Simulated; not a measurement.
# Run report: Sn$_{3}$GeO$_{4}$, geometry relaxation (part 1 of 2)

System: Sn$_{3}$GeO$_{4}$ (8 atoms in the cell).
Method: DFT PBE, scalar-relativistic, plane waves, PAW, no spin polarisation.

The structure was made by a generator, so it may or may not be a known phase.

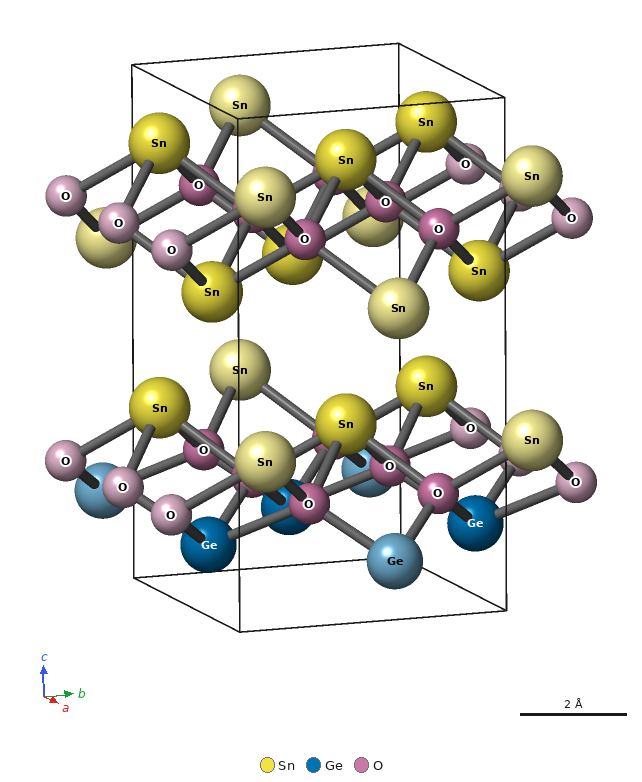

Figure 1. The structure as given in the input (ball-and-stick view of the cell 2 times as large as that of the calculation, set on its symmetry axes, seen slightly off an axis; neighbours outside the cell are drawn fainter). An atom can appear more than once, as a periodic image. Near neighbours in the periodic cell (some may lie outside the picture): Sn has 4 O at 2.23 to 2.26 Å; Ge has 4 O at 1.97 to 2.38 Å; O has 2 Ge at 1.97 to 2.38 Å and 2 Sn at 2.23 to 2.26 Å; O has 4 Sn at 2.25 Å.

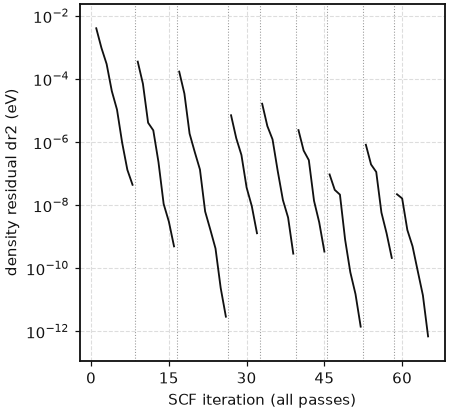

Figure 2. Convergence of the self-consistent field: density residual dr2 against the SCF iteration. The dotted lines part the SCF passes of the relaxation: geometry steps, rejected trials and re-solves on a re-selected basis. The 9 passes take 6 to 10 iterations each, 65 in all.

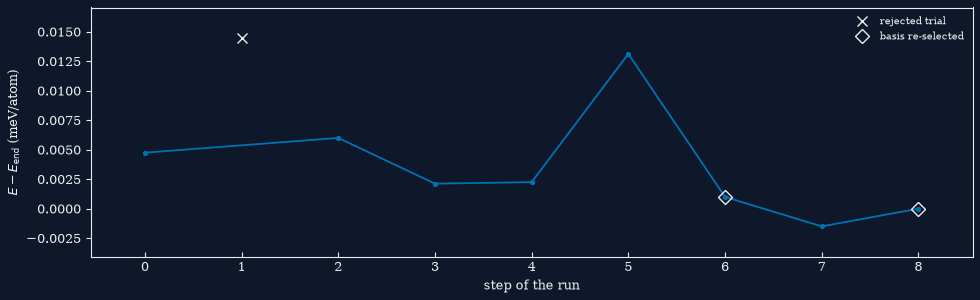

Figure 3. Progress of the relaxation, step by step (the first geometry is step 0 here and step 1 in the log). Ge4 moves most relative to the cell: 0.007 Å. Largest moves by element: Ge 0.007 Å, Sn 0.003 Å, O 0.002 Å. Among the contacts that change: Ge4–O5 2.375 → 2.381 Å. The space group stays Cm (No. 8). The energy falls by next to nothing (0.0 meV per atom) in 6 geometry steps. The largest force component goes from 0.0063 to 0.00016 eV/Å. Pressure: −0.01 GPa at the start and 0.00 GPa at the end. The line search rejected the trial step at point 1 (counted from 0) and went back. The basis was re-selected once at an unchanged geometry, which shifts the energy a little without any move. The energy change given includes the shifts at the re-selections in mid-walk, which come without any move. A last SCF at the same geometry on a re-selected plane-wave basis shifts the energy by +0.0 meV per atom. (Atoms are counted from 1 in the order of the input.)

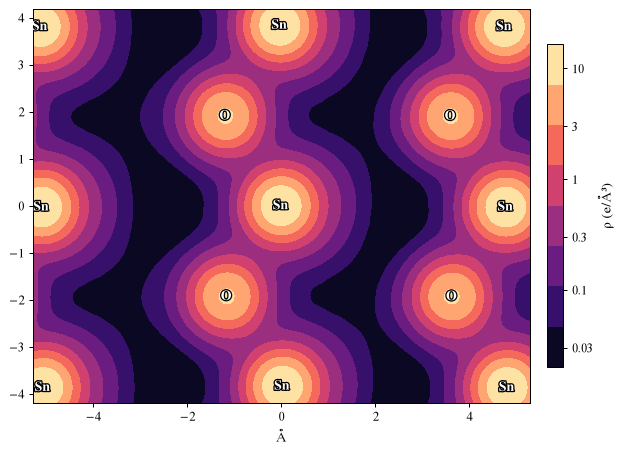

Figure 4. Valence charge density (pseudo) on the (11̄0) plane of the conventional cell. The section cuts through Sn and O sites. Sn–O (2.25 Å): ρ is about 0.45 e/Å³ halfway. Away from the nuclei the density in this plane falls to 0.02 e/Å³ at its lowest. Core electrons are frozen (PAW), so the fields are smoothed inside the atomic spheres.

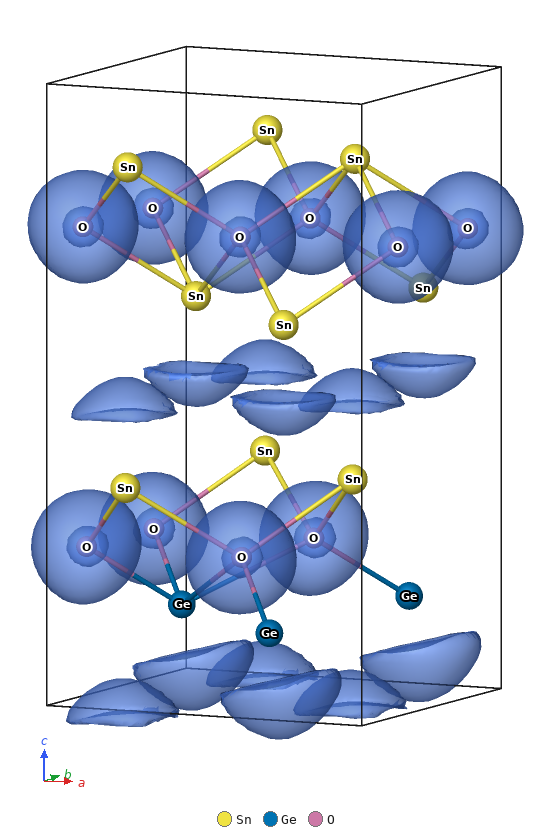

Figure 5. Isosurface of the electron localisation function at 0.65 (blue), seen slightly off an axis. Only the valence region is drawn (cores and ρ < 0.01 e/Å³ removed). Sticks mark near contacts. The outline is the cell set on symmetry axes. Along the contacts the grid gives the following. Ge–O (1.96 Å): the ELF is about 0.40 at the midpoint. Sn–O (2.22 Å): the ELF is about 0.20 at the midpoint.

The input and output of the run follow.

**The input**
```yaml
crystal:
  lattice:
    - [2.7162677, -2.7086529, 0.0]
    - [2.7162677, 2.7086529, 0.0]
    - [-0.0998158, 0.0, 9.8755503]
  atoms:
    - { symbol: Sn, position: [0.256735, 0.256735, 0.874075] }
    - { symbol: Sn, position: [0.250045, 0.250045, 0.35823] }
    - { symbol: Sn, position: [0.752181, 0.752181, 0.636674] }
    - { symbol: Ge, position: [0.708668, 0.708668, 0.139541] }
    - { symbol: O, position: [0.270633, 0.753585, 0.24059] }
    - { symbol: O, position: [0.754268, 0.253883, 0.75515] }
    - { symbol: O, position: [0.253883, 0.754268, 0.75515] }
    - { symbol: O, position: [0.753585, 0.270633, 0.24059] }
basis:
  ecutwfc: 420
kpoints:
  mp_grid: { grid: [8, 8, 4] }
hamiltonian:
  xc: pbe
scf:
  occupations: { method: fixed }
output:
  forces: true
  stress: true
  eigenvalues: true
  write_density: true
  write_potential: true
  elf: true
  volumetric_format: npy
relax:
  adjacent_minimum: "off"
  f_tol: 0.001
  max_steps: 60
  cell: { stress_tol: 0.01 }
```

Run as:
```bash
dft run input.yaml --threads 4 --pin off --max-ram 8192MiB --backend cpu --events-out ev --progress --plain --runs-dir out
```

**The program's output**
```
Engine: dft, x86_64-unknown-linux-gnu
Pseudopotentials: kind: paw
Pseudopotential: Sn, paw, valence charge 14, recommended cutoff 420 eV (normal), Sn.paw
Pseudopotential: Ge, paw, valence charge 14, recommended cutoff 420 eV (normal), Ge.paw
Pseudopotential: O, paw, valence charge 6, recommended cutoff 420 eV (normal), O.paw
Functional definition: PBE
  parameter kappa = 0.804
  parameter beta = 0.06672455060314922
  exchange = pbe_x(kappa = kappa, mu = beta*pi^2/3)
  correlation = pbe_c(beta = beta)
Crystal: 8 atoms, lattice volume = 145.317 Å³
Basis set: ecut = 420 eV, 2833 PW (Γ), exchange–correlation on 54×54×144 points (8 copies of the dense FFT grid, shifted against one another)
Bands: 48, of which v1, the nominal top of the filled ones, is band 40 counted from 1 (39 counted from 0)
Symmetry: 2 space group operations
Space group: Cm (ITA 8), of the structure as read, at distance tolerance 5.3e-5 Å
k-points: 78 of 256 (time reversal used)
Non-local potential: Sn, projectors of the file, l = 0: 2, l = 1: 2, l = 2: 2, l = 3: 2
Non-local potential: Ge, projectors of the file, l = 0: 2, l = 1: 2, l = 2: 3, l = 3: 1
Non-local potential: O, projectors of the file, l = 0: 2, l = 1: 2, l = 2: 1
PAW form: soft (Blöchl's): semilocal exchange-correlation on the pseudo side does not see the compensation charge
PAW one-centre angular grid: Sn, 590 points (default); XC on 64 Gauss nodes
PAW one-centre angular grid: Ge, 590 points (default); XC on 64 Gauss nodes
PAW one-centre angular grid: O, 110 points (default); XC on 64 Gauss nodes
Initial density: superposition of atomic densities (neutral atoms: chi_scale 0, normalization atom), corrected by the library's trained network
Initial wavefunctions: pseudopotential atomic-orbital guess
Functional: x = pbe(κ = 0.804, μ = 0.2195149727645171), c = pbe(β = 0.06672455060314922)
SCF iter   1: F=—  HF=-24637.081085 eV  |F-HF|=—  |Δ(HF+E_count)|=         —  Δρ=1.67e-3  dr2=4.10e-3  ethr=1.77e-3  ⟨swp⟩=5.0  Hψ=13495  notcnv=0  defer=439
preconditioner: auto → Resta (q_TF=auto, 2.470 Å⁻¹)  ε∞=3.2  [insulator: Δε(μ)=0.887 eV  Ē_g=18.372 eV  n_scr=38 (ndim 8)  ℏωp=27.6 eV  f_vac=0.036  ε∞_Penn≈3.2]
SCF iter   2: F=—  HF=-24637.081562 eV  |F-HF|=—  |Δ(HF+E_count)|=   4.77e-4  Δρ=9.60e-4  dr2=9.76e-4  ethr=5.13e-6  ⟨swp⟩=2.2  Hψ=7663  notcnv=0  defer=468
SCF iter   3: F=—  HF=-24637.082362 eV  |F-HF|=—  |Δ(HF+E_count)|=   8.00e-4  Δρ=4.72e-4  dr2=3.01e-4  ethr=1.22e-6  ⟨swp⟩=2.0  Hψ=6783  notcnv=0  defer=468
SCF iter   4: F=—  HF=-24637.082362 eV  |F-HF|=—  |Δ(HF+E_count)|=   1.16e-7  Δρ=1.62e-4  dr2=4.18e-5  ethr=3.76e-7  ⟨swp⟩=2.0  Hψ=6686  notcnv=0  defer=443
SCF iter   5: F=—  HF=-24637.082470 eV  |F-HF|=—  |Δ(HF+E_count)|=   1.07e-4  Δρ=8.35e-5  dr2=1.08e-5  ethr=5.23e-8  ⟨swp⟩=2.0  Hψ=6627  notcnv=0  defer=245
SCF iter   6: F=—  HF=-24637.082471 eV  |F-HF|=—  |Δ(HF+E_count)|=   1.86e-6  Δρ=2.56e-5  dr2=9.53e-7  ethr=1.35e-8  ⟨swp⟩=2.0  Hψ=6627  notcnv=0  defer=247
SCF iter   7: F=—  HF=-24637.082473 eV  |F-HF|=—  |Δ(HF+E_count)|=   1.08e-6  Δρ=1.08e-5  dr2=1.33e-7  ethr=1.19e-9  ⟨swp⟩=2.0  Hψ=4755  notcnv=0  defer=247
SCF iter   8: F=-24637.082473 eV  HF=-24637.082473 eV  |F-HF|=2.46e-8  |Δ(HF+E_count)|=   1.03e-7  Δρ=5.56e-6  dr2=4.46e-8  ethr=1.25e-10  ⟨swp⟩=16.6  Hψ=29109  notcnv=0
SCF 1 converged in 8 iterations: F = -24637.082473 eV  dr2 = 4.46e-8
  greatest PAW one-centre occupation: 0.999 electrons in one spin orbital (limit 2), on the Ge atom at site 3 (counted from 0), in its partial waves of l = 2
relax step   1: F+E_penalty+E_count = -24637.08247259 eV  Δ(F+E_penalty+E_count) = +0.000e0 eV  max|allowed force component| = 6.266e-3 eV/Å  Δτ_max = 0.0000 Å  P = -0.007 GPa  Ω = 145.317 Å³  (8 SCF iters, dr2 threshold 1.00e-7 eV, accepted)
Crystal: 8 atoms, lattice volume = 145.341 Å³
Basis set: ecut = 420 eV, 2837 PW (Γ), exchange–correlation on 54×54×144 points (8 copies of the dense FFT grid, shifted against one another)
Initial density: handed on by an earlier stage of this run
Initial wavefunctions: those handed on with the density
iter 1 solved again at ethr=4.46e-7 eV; its pass at ethr=3.10e-3 eV (dr2=3.57e-4 eV) is discarded
SCF iter   1: F=—  HF=-24637.082378 eV  |F-HF|=—  |Δ(HF+E_count)|=         —  Δρ=6.40e-4  dr2=3.59e-4  ethr=4.46e-7  ⟨swp⟩=2.1  Hψ=12104  notcnv=0  defer=467
preconditioner: auto → Resta (q_TF=auto, 2.470 Å⁻¹)  ε∞=3.2  [insulator: Δε(μ)=0.885 eV  Ē_g=18.382 eV  n_scr=38 (ndim 8)  ℏωp=27.5 eV  f_vac=0.033  ε∞_Penn≈3.2]
SCF iter   2: F=—  HF=-24637.082314 eV  |F-HF|=—  |Δ(HF+E_count)|=   6.34e-5  Δρ=3.06e-4  dr2=7.13e-5  ethr=4.46e-7  ⟨swp⟩=2.7  Hψ=6591  notcnv=0  defer=411
SCF iter   3: F=—  HF=-24637.082393 eV  |F-HF|=—  |Δ(HF+E_count)|=   7.83e-5  Δρ=6.16e-5  dr2=4.14e-6  ethr=8.91e-8  ⟨swp⟩=2.1  Hψ=6571  notcnv=0  defer=239
SCF iter   4: F=—  HF=-24637.082395 eV  |F-HF|=—  |Δ(HF+E_count)|=   2.75e-6  Δρ=3.74e-5  dr2=2.38e-6  ethr=5.17e-9  ⟨swp⟩=2.0  Hψ=5049  notcnv=0  defer=237
SCF iter   5: F=—  HF=-24637.082395 eV  |F-HF|=—  |Δ(HF+E_count)|=   3.33e-7  Δρ=1.24e-5  dr2=2.34e-7  ethr=2.97e-9  ⟨swp⟩=2.0  Hψ=4995  notcnv=0  defer=237
SCF iter   6: F=—  HF=-24637.082395 eV  |F-HF|=—  |Δ(HF+E_count)|=   1.06e-8  Δρ=2.69e-6  dr2=1.10e-8  ethr=2.92e-10  ⟨swp⟩=2.0  Hψ=4571  notcnv=0  defer=237
SCF iter   7: F=—  HF=-24637.082395 eV  |F-HF|=—  |Δ(HF+E_count)|=   8.41e-9  Δρ=1.44e-6  dr2=3.06e-9  ethr=3.07e-12  ⟨swp⟩=14.1  Hψ=27802  notcnv=0
SCF iter   8: F=-24637.082395 eV  HF=-24637.082395 eV  |F-HF|=2.33e-10  |Δ(HF+E_count)|=  8.73e-11  Δρ=5.90e-7  dr2=4.99e-10  ethr=3.07e-12  ⟨swp⟩=8.0  Hψ=19730  notcnv=0
SCF 2 converged in 8 iterations: F = -24637.082395 eV  dr2 = 4.99e-10
relax step   2: F+E_penalty+E_count = -24637.08239511 eV  Δ(F+E_penalty+E_count) = +7.747e-5 eV  max|allowed force component| = 8.158e-3 eV/Å  Δτ_max = 0.0061 Å  P = +0.005 GPa  Ω = 145.341 Å³  energy of the carried Pulay correction = -6.301e-5 eV  (8 SCF iters, dr2 threshold 2.45e-9 eV, rejected (line search))
Crystal: 8 atoms, lattice volume = 145.326 Å³
iter 1 solved again at ethr=2.14e-7 eV; its pass at ethr=3.10e-3 eV (dr2=1.71e-4 eV) is discarded
SCF iter   1: F=—  HF=-24637.082408 eV  |F-HF|=—  |Δ(HF+E_count)|=         —  Δρ=4.46e-4  dr2=1.73e-4  ethr=2.14e-7  ⟨swp⟩=2.0  Hψ=12092  notcnv=0  defer=468
preconditioner: auto → Resta (q_TF=auto, 2.470 Å⁻¹)  ε∞=3.2  [insulator: Δε(μ)=0.881 eV  Ē_g=18.380 eV  n_scr=38 (ndim 8)  ℏωp=27.6 eV  f_vac=0.033  ε∞_Penn≈3.2]
SCF iter   2: F=—  HF=-24637.082378 eV  |F-HF|=—  |Δ(HF+E_count)|=   3.00e-5  Δρ=2.15e-4  dr2=3.47e-5  ethr=2.14e-7  ⟨swp⟩=2.4  Hψ=6017  notcnv=0  defer=290
SCF iter   3: F=—  HF=-24637.082464 eV  |F-HF|=—  |Δ(HF+E_count)|=   8.63e-5  Δρ=4.28e-5  dr2=1.87e-6  ethr=4.34e-8  ⟨swp⟩=3.0  Hψ=6734  notcnv=0  defer=237
SCF iter   4: F=—  HF=-24637.082463 eV  |F-HF|=—  |Δ(HF+E_count)|=   7.30e-7  Δρ=1.79e-5  dr2=4.87e-7  ethr=2.33e-9  ⟨swp⟩=2.0  Hψ=6627  notcnv=0  defer=237
SCF iter   5: F=—  HF=-24637.082463 eV  |F-HF|=—  |Δ(HF+E_count)|=   6.16e-8  Δρ=9.55e-6  dr2=1.36e-7  ethr=6.09e-10  ⟨swp⟩=2.0  Hψ=6627  notcnv=0  defer=237
SCF iter   6: F=—  HF=-24637.082463 eV  |F-HF|=—  |Δ(HF+E_count)|=   1.37e-8  Δρ=2.11e-6  dr2=6.37e-9  ethr=1.70e-10  ⟨swp⟩=2.0  Hψ=4693  notcnv=0  defer=237
SCF iter   7: F=—  HF=-24637.082463 eV  |F-HF|=—  |Δ(HF+E_count)|=   1.86e-9  Δρ=1.02e-6  dr2=1.69e-9  ethr=7.96e-12  ⟨swp⟩=2.0  Hψ=6627  notcnv=0  defer=237
SCF iter   8: F=—  HF=-24637.082463 eV  |F-HF|=—  |Δ(HF+E_count)|=  9.24e-10  Δρ=5.39e-7  dr2=4.27e-10  ethr=2.11e-12  ⟨swp⟩=2.0  Hψ=4969  notcnv=0  defer=237
SCF iter   9: F=—  HF=-24637.082463 eV  |F-HF|=—  |Δ(HF+E_count)|=  3.64e-11  Δρ=1.32e-7  dr2=2.39e-11  ethr=1.00e-12  ⟨swp⟩=2.0  Hψ=4546  notcnv=0  defer=237
SCF iter  10: F=-24637.082463 eV  HF=-24637.082463 eV  |F-HF|=0.00e0  |Δ(HF+E_count)|=  2.91e-11  Δρ=5.00e-8  dr2=2.94e-12  ethr=1.00e-12  ⟨swp⟩=10.7  Hψ=22429  notcnv=0
SCF 3 converged in 10 iterations: F = -24637.082463 eV  dr2 = 2.94e-12
relax step   3: F+E_penalty+E_count = -24637.08246329 eV  Δ(F+E_penalty+E_count) = +9.293e-6 eV  max|allowed force component| = 6.004e-3 eV/Å  Δτ_max = 0.0030 Å  P = +0.000 GPa  Ω = 145.326 Å³  energy of the carried Pulay correction = -2.384e-5 eV  (10 SCF iters, accepted)
Crystal: 8 atoms, lattice volume = 145.318 Å³
iter 1 solved again at ethr=8.74e-9 eV; its pass at ethr=3.10e-3 eV (dr2=6.99e-6 eV) is discarded
SCF iter   1: F=—  HF=-24637.082405 eV  |F-HF|=—  |Δ(HF+E_count)|=         —  Δρ=9.07e-5  dr2=7.15e-6  ethr=8.74e-9  ⟨swp⟩=2.4  Hψ=13297  notcnv=0  defer=237
preconditioner: auto → Resta (q_TF=auto, 2.470 Å⁻¹)  ε∞=3.2  [insulator: Δε(μ)=0.882 eV  Ē_g=18.381 eV  n_scr=38 (ndim 8)  ℏωp=27.6 eV  f_vac=0.033  ε∞_Penn≈3.2]
SCF iter   2: F=—  HF=-24637.082494 eV  |F-HF|=—  |Δ(HF+E_count)|=   8.86e-5  Δρ=4.35e-5  dr2=1.34e-6  ethr=8.74e-9  ⟨swp⟩=2.0  Hψ=6035  notcnv=0  defer=237
SCF iter   3: F=—  HF=-24637.082494 eV  |F-HF|=—  |Δ(HF+E_count)|=   4.62e-8  Δρ=2.19e-5  dr2=3.93e-7  ethr=1.68e-9  ⟨swp⟩=2.0  Hψ=6625  notcnv=0  defer=237
SCF iter   4: F=—  HF=-24637.082494 eV  |F-HF|=—  |Δ(HF+E_count)|=   3.69e-8  Δρ=5.33e-6  dr2=3.64e-8  ethr=4.91e-10  ⟨swp⟩=2.0  Hψ=6394  notcnv=0  defer=237
SCF iter   5: F=—  HF=-24637.082494 eV  |F-HF|=—  |Δ(HF+E_count)|=   9.16e-9  Δρ=2.62e-6  dr2=9.40e-9  ethr=4.55e-11  ⟨swp⟩=2.0  Hψ=6627  notcnv=0  defer=237
SCF iter   6: F=-24637.082494 eV  HF=-24637.082494 eV  |F-HF|=3.35e-10  |Δ(HF+E_count)|=  4.33e-10  Δρ=9.79e-7  dr2=1.30e-9  ethr=2.82e-12  ⟨swp⟩=10.9  Hψ=26435  notcnv=0
SCF 4 converged in 6 iterations: F = -24637.082494 eV  dr2 = 1.30e-9
relax step   4: F+E_penalty+E_count = -24637.08249404 eV  Δ(F+E_penalty+E_count) = -3.075e-5 eV  max|allowed force component| = 7.854e-3 eV/Å  Δτ_max = 0.0017 Å  P = +0.016 GPa  Ω = 145.318 Å³  energy of the carried Pulay correction = -6.065e-7 eV  (6 SCF iters, dr2 threshold 2.25e-9 eV, accepted)
Crystal: 8 atoms, lattice volume = 145.321 Å³
iter 1 solved again at ethr=2.10e-8 eV; its pass at ethr=3.10e-3 eV (dr2=1.68e-5 eV) is discarded
SCF iter   1: F=—  HF=-24637.082403 eV  |F-HF|=—  |Δ(HF+E_count)|=         —  Δρ=1.52e-4  dr2=1.66e-5  ethr=2.10e-8  ⟨swp⟩=2.7  Hψ=14359  notcnv=0  defer=239
SCF iter   2: F=—  HF=-24637.082492 eV  |F-HF|=—  |Δ(HF+E_count)|=   8.95e-5  Δρ=7.50e-5  dr2=3.25e-6  ethr=2.08e-8  ⟨swp⟩=2.0  Hψ=6577  notcnv=0  defer=237
SCF iter   3: F=—  HF=-24637.082493 eV  |F-HF|=—  |Δ(HF+E_count)|=   8.40e-7  Δρ=2.94e-5  dr2=1.23e-6  ethr=4.06e-9  ⟨swp⟩=2.0  Hψ=6627  notcnv=0  defer=237
SCF iter   4: F=—  HF=-24637.082493 eV  |F-HF|=—  |Δ(HF+E_count)|=   1.18e-7  Δρ=9.91e-6  dr2=1.22e-7  ethr=1.54e-9  ⟨swp⟩=2.0  Hψ=5001  notcnv=0  defer=237
SCF iter   5: F=—  HF=-24637.082493 eV  |F-HF|=—  |Δ(HF+E_count)|=   2.34e-8  Δρ=3.10e-6  dr2=1.47e-8  ethr=1.52e-10  ⟨swp⟩=2.0  Hψ=4755  notcnv=0  defer=237
SCF iter   6: F=—  HF=-24637.082493 eV  |F-HF|=—  |Δ(HF+E_count)|=   2.86e-9  Δρ=1.71e-6  dr2=4.09e-9  ethr=4.82e-12  ⟨swp⟩=12.8  Hψ=27210  notcnv=0
SCF iter   7: F=-24637.082493 eV  HF=-24637.082493 eV  |F-HF|=3.13e-10  |Δ(HF+E_count)|=  8.00e-11  Δρ=4.51e-7  dr2=2.93e-10  ethr=4.82e-12  ⟨swp⟩=8.0  Hψ=19572  notcnv=0
SCF 5 converged in 7 iterations: F = -24637.082493 eV  dr2 = 2.93e-10
relax step   5: F+E_penalty+E_count = -24637.08249282 eV  Δ(F+E_penalty+E_count) = +1.218e-6 eV  max|allowed force component| = 2.303e-3 eV/Å  Δτ_max = 0.0026 Å  P = +0.011 GPa  Ω = 145.321 Å³  energy of the carried Pulay correction = -8.767e-6 eV  (7 SCF iters, dr2 threshold 3.86e-9 eV, accepted)
Crystal: 8 atoms, lattice volume = 145.355 Å³
iter 1 solved again at ethr=3.00e-9 eV; its pass at ethr=3.10e-3 eV (dr2=2.40e-6 eV) is discarded
SCF iter   1: F=—  HF=-24637.082313 eV  |F-HF|=—  |Δ(HF+E_count)|=         —  Δρ=4.90e-5  dr2=2.42e-6  ethr=3.00e-9  ⟨swp⟩=2.0  Hψ=13796  notcnv=0  defer=237
preconditioner: auto → Resta (q_TF=auto, 2.470 Å⁻¹)  ε∞=3.2  [insulator: Δε(μ)=0.882 eV  Ē_g=18.380 eV  n_scr=38 (ndim 8)  ℏωp=27.5 eV  f_vac=0.033  ε∞_Penn≈3.2]
SCF iter   2: F=—  HF=-24637.082406 eV  |F-HF|=—  |Δ(HF+E_count)|=   9.28e-5  Δρ=2.50e-5  dr2=5.43e-7  ethr=3.00e-9  ⟨swp⟩=2.4  Hψ=5504  notcnv=0  defer=237
SCF iter   3: F=—  HF=-24637.082406 eV  |F-HF|=—  |Δ(HF+E_count)|=   5.94e-9  Δρ=1.36e-5  dr2=2.70e-7  ethr=6.78e-10  ⟨swp⟩=2.0  Hψ=5315  notcnv=0  defer=237
SCF iter   4: F=—  HF=-24637.082406 eV  |F-HF|=—  |Δ(HF+E_count)|=   3.71e-8  Δρ=3.14e-6  dr2=1.39e-8  ethr=3.37e-10  ⟨swp⟩=2.0  Hψ=4997  notcnv=0  defer=237
SCF iter   5: F=—  HF=-24637.082406 eV  |F-HF|=—  |Δ(HF+E_count)|=   2.63e-9  Δρ=1.40e-6  dr2=2.89e-9  ethr=1.73e-11  ⟨swp⟩=2.0  Hψ=4755  notcnv=0  defer=237
SCF iter   6: F=-24637.082406 eV  HF=-24637.082406 eV  |F-HF|=2.91e-11  |Δ(HF+E_count)|=  2.18e-11  Δρ=5.12e-7  dr2=3.41e-10  ethr=1.00e-12  ⟨swp⟩=10.2  Hψ=25693  notcnv=0
SCF 6 converged in 6 iterations: F = -24637.082406 eV  dr2 = 3.41e-10
```

Run time: the PBE cell relaxation behind this (8 atoms in its input) took 67 s of wall time on 4 threads of Intel Xeon 6975P-C (Granite Rapids), with a peak memory of 0.8 GiB. The host was shared, so the time is rough. The program was a development build.
